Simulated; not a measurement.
# TiSi: a trial structure relaxed, part 3 of 3

Where does TiSi go from the start given, HCl type (Fmmm, No. 69)?

DFT PBE, scalar-relativistic, plane waves, PAW. The steps go on from the part before.

### Step 4. Full relaxation

input.yaml reads:

```yaml
crystal:
  lattice:
    - [0.0, 2.5456562633, 2.5456562633]
    - [2.5456562633, 0.0, 2.5456562633]
    - [2.5456562633, 2.5456562633, 0.0]
  atoms:
    - { symbol: Ti, position: [0.0, 0.0, 0.0] }
    - { symbol: Si, position: [0.5, 0.5, 0.5] }
basis:
  ecutwfc: 420
kpoints:
  mp_grid: { grid: [18, 18, 18] }
hamiltonian:
  xc: pbe
scf:
  occupations: { method: gaussian, width: 0.1 }
output:
  forces: true
  stress: true
  eigenvalues: true
  write_density: true
  write_potential: true
  elf: true
  volumetric_format: npy
relax:
  adjacent_minimum: "off"
  f_tol: 0.01
  max_steps: 80
  cell: { stress_tol: 0.05 }
```

On the command line:

```
$ dft run input.yaml --threads 1 --pin off --max-ram 2560MiB --backend cpu --events-out ev --progress --plain --runs-dir out
```

What it wrote, shortened:

```text
Warning: RAYON_NUM_THREADS=1 ignored (pool sized by the plan → 1); use --threads N
[...]
Pseudopotentials: kind: paw
Pseudopotential: Ti, paw, valence charge 12, recommended cutoff 420 eV (normal), Ti.paw
Pseudopotential: Si, paw, valence charge 4, recommended cutoff 420 eV (normal), Si.paw
Functional definition: PBE
[...]
Crystal: 2 atoms, lattice volume = 32.994 Å³
[...]
  F+E_penalty+E_count = -3136.36304866 eV   max|allowed force component| = 4.076e-30 eV/Å   (the final SCF, on the basis selected at the relaxed cell)
  cell:  # Å, volume = 33.0330 Å³
    - [0.0, 2.5466696072974533, 2.5466696072974533]
    - [2.5466696072974533, -5.094953757552236e-35, 2.5466696072974533]
    - [2.5466696072974533, 2.5466696072974533, 4.1827534335363406e-39]
  atoms:
    - { symbol: Ti, position: [2.2164708430165767e-37, -2.0933335739601e-37, -2.0933335739601e-37] }
    - { symbol: Si, position: [0.49999999999999994, 0.49999999999999994, 0.49999999999999994] }
```

It took 16 s on 1 thread of Arm Neoverse V1, shared host; peak memory 0.38 GiB.

Step by step:

```csv
step,energy from step 1 (eV/cell),largest force component (eV/Å),pressure (GPa),volume (Å³)
1,0.0000,0.0000,0.14,32.99
2,0.0000,0.0000,0.00,33.03
3,0.0000,0.0000,0.00,33.03
```

Step 1 is the start. Step 3 repeats the geometry before it on a plane-wave basis chosen anew for that cell, so its energy need not be comparable with the rows above.

Lengths and angles in the start's conventional setting:

|  | before | after | change |
| --- | --- | --- | --- |
| a (Å) | 5.091 | 5.093 | 0.0 % |
| b (Å) | 5.091 | 5.093 | 0.0 % |
| c (Å) | 5.091 | 5.093 | 0.0 % |
| volume (Å³/atom) | 16.50 | 16.52 | +0.1 % |
| shortest distance (Å) | 2.546 | 2.547 | 0.0 % |
| space group (0.01 Å) | Fm-3m | Fm-3m | same |

Forces and stress were held to the start's 48 operations: a distortion of lower symmetry was not tested.

The maps below are laid out on this run's own conventional cell (a, b, c = 5.093, 5.093, 5.093 Å).

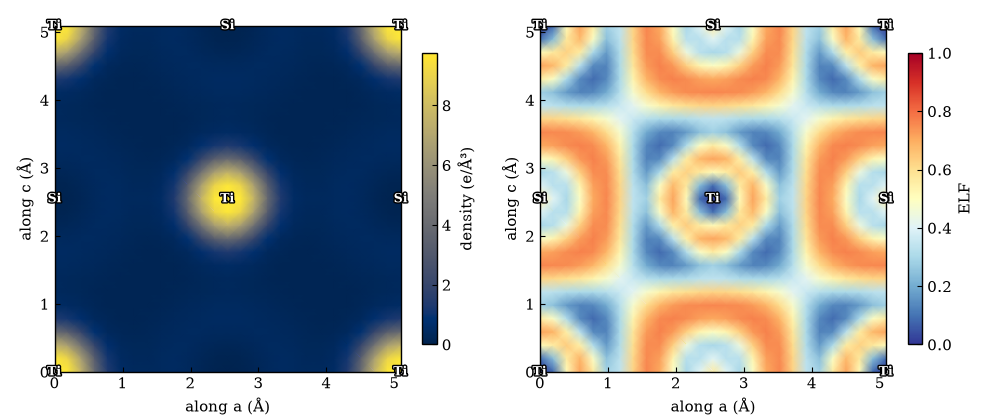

Density (left) and ELF (right) in a lattice plane of the grid's cell (edges 5.09 and 5.09 Å, at 0.000 of the third edge), which holds Ti and Si. Only atoms in the plane are labelled. Both are smooth fields of the valence electrons: close to the nuclei they are not physical.

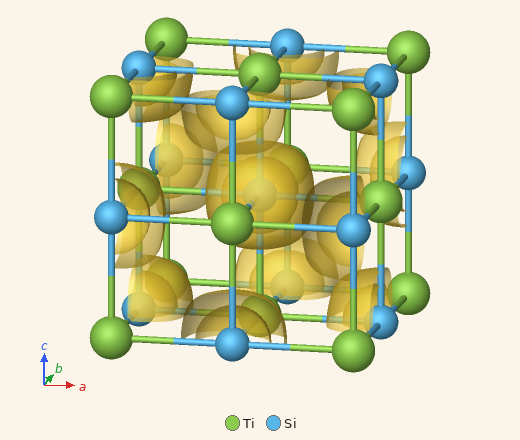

Surface of ELF = 0.71, drawn in one cell.

Outside the cores ELF peaks at 0.77 in the shell around Si, 1.0 Å from Si.

### Step 5. Changed: xc r2scan, ecutwfc left out

input.yaml reads:

```yaml
crystal:
  lattice:
    - [0.0, 2.5466696073, 2.5466696073]
    - [2.5466696073, 0.0, 2.5466696073]
    - [2.5466696073, 2.5466696073, 0.0]
  atoms:
    - { symbol: Ti, position: [0.0, 0.0, 0.0] }
    - { symbol: Si, position: [0.5, 0.5, 0.5] }
kpoints:
  mp_grid: { grid: [18, 18, 18] }
hamiltonian:
  xc: r2scan
scf:
  occupations: { method: gaussian, width: 0.1 }
output:
  forces: true
  eigenvalues: true
  stress: true
```

On the command line:

```
$ dft run input.yaml --threads 1 --pin off --max-ram 2560MiB --backend cpu --events-out ev --progress --plain --runs-dir out
```

What it wrote, shortened:

```text
Warning: RAYON_NUM_THREADS=1 ignored (pool sized by the plan → 1); use --threads N
[...]
Pseudopotentials: kind: paw
Pseudopotential: Ti, paw, valence charge 12, recommended cutoff 500 eV (meta_gga), Ti.paw
Pseudopotential: Si, paw, valence charge 4, recommended cutoff 500 eV (meta_gga), Si.paw
Functional definition: r2SCAN
[...]
Crystal: 2 atoms, lattice volume = 33.033 Å³
[...]
  atom   1  Ti    -0.00000000     0.00000000    -0.00000000
  atom   2  Si    -0.00000000     0.00000000     0.00000000
[...]
--- Stress (GPa, compression-positive) ---
       -0.302181      -0.000000       0.000000
       -0.000000      -0.302181      -0.000000
        0.000000      -0.000000      -0.302181
  P = ⅓ Tr σ = -0.3022 GPa (-3.022 kbar)
--- Band table (eV; the first three rows and the last of 195) ---
  k-point 0: bands = ["-48.1337", "-23.3196", "-23.3196", "-23.3196", "0.3278", "11.2992", "11.2992", "11.2992", "11.3897", "11.3897", "14.5214", "14.5214"]
[...]
```

It took 12 s on 1 thread of Arm Neoverse V1, shared host; peak memory 0.45 GiB.

```
    run     ending   energy change  pressure (GPa)  gap (eV)  force (eV/Å)  cycles  time
 step 4  converged               -             0.0      0.00          0.00       -  16 s
variant  converged  not comparable            -0.3      0.00          0.00       6  12 s
```

Total energies don't compare across a change of functional; the pressure goes from 0.0 to -0.3 GPa. The cutoff changed too.

### Step 6. Results

The summary covers parts 1 to 3. Changes of volume or cell count from the first structure of part 1.

Formation energies count from the elements, computed with the same settings in runs not shown here.

| quantity | value |
| --- | --- |
| cell (conventional) | a = 5.093 Å, b = 5.093 Å, c = 5.093 Å, α = 90.00°, β = 90.00°, γ = 90.00° |
| space group | Fm-3m (No. 225) |
| volume | 16.52 Å³/atom |
| gap on the mesh | none (metal) |
| formation energy from the elements | -0.443 eV/atom |

What this shows: The structure ended in another space group than at the start: Fmmm to Fm-3m. With -0.44 eV/atom it lies under the elements, which doesn't yet make it stable against other compounds of them.
